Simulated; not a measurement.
## Abstraction of H: C2H4O2 + CBrCl2 → C2H3O2 + CHBrCl2

Species: C2H4O2 (methyl formate) `COC=O`, singlet; CBrCl2 `Cl[C](Cl)Br`, doublet; C2H3O2 `CO[C]=O`, doublet; CHBrCl2 (bromodichloromethane) `ClC(Cl)Br`, singlet. A radical takes H: the energy is the difference in strength between two C–H bonds in different surroundings.

Shapes, held fixed at every level: PBE0-D4/def2-TZVP. Flexible molecules stand in one conformer, not always the lowest. Programs: an electronic-structure code. The zero-point and thermal change to 298 K, harmonic and unscaled (PBE0-D4/def2-TZVP), is -0.4 kJ/mol.

```csv
level,kind,ΔH(298 K) (kJ/mol),less CCSD(T)/def2-TZVPP,core time (sum over the molecules)
MP2/def2-TZVPP,perturbation theory,+19.0,-4.7,–
SPW92/def2-TZVPP,LDA,+38.6,+14.9,15 s
r2SCAN-D4/def2-TZVPP,meta-GGA,+33.2,+9.5,64 s
B3LYP-D4/def2-TZVPP,global hybrid,+29.7,+6.0,48 s
wB97M-V/def2-TZVPP,range-separated hybrid,+26.1,+2.4,2.2 min
wB97X-V/def2-TZVPP,range-separated hybrid,+28.5,+4.8,95 s
B2PLYP/def2-TZVPP,double hybrid,+26.4,+2.7,56 s
CCSD(T)/def2-TZVPP,coupled cluster or CI,+23.7,0.0,19 min
```

The highest level, CCSD(T)/def2-TZVPP, gives ΔH(298 K) = +23.7 kJ/mol; the levels span +19.0 to +38.6. The column of differences is taken from that level and isn't an error. No measured value is set beside it here. Open shells run unrestricted. Relativity is left out for Br. Outer-core shells of Br are correlated, in sets that cover them unevenly. Core time is wall time times threads, on shared x86 and Arm servers, and rough.

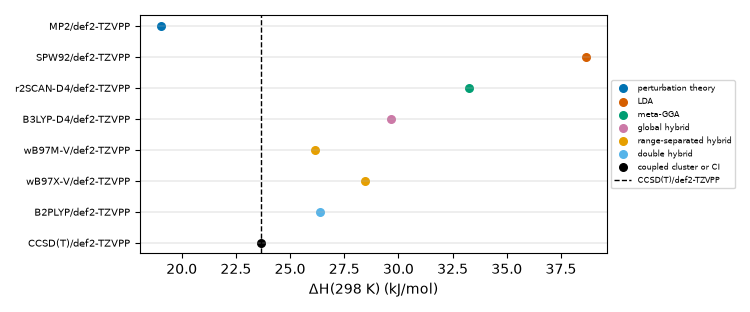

The values of the table, level by level.

Timing: 32 timed runs behind this (inputs of 4 to 8 atoms) took 0.85 s to 4.3 min of wall time each (median 6.5 s), on 2 to 4 threads of Arm Neoverse V1 (where recorded). For example: B3LYP-D4/def2-TZVPP single point (4 runs), 2.3 to 7 s each; wB97X-V/def2-TZVPP single point (4 runs), 4.5 to 16 s each; wB97M-V/def2-TZVPP single point (4 runs), 6 to 20 s each; CCSD(T)/def2-TZVPP single point (4 runs), 15 s to 4.3 min each. This isn't a like-for-like benchmark. Some hosts were shared, so the times are rough. The program was a development build.
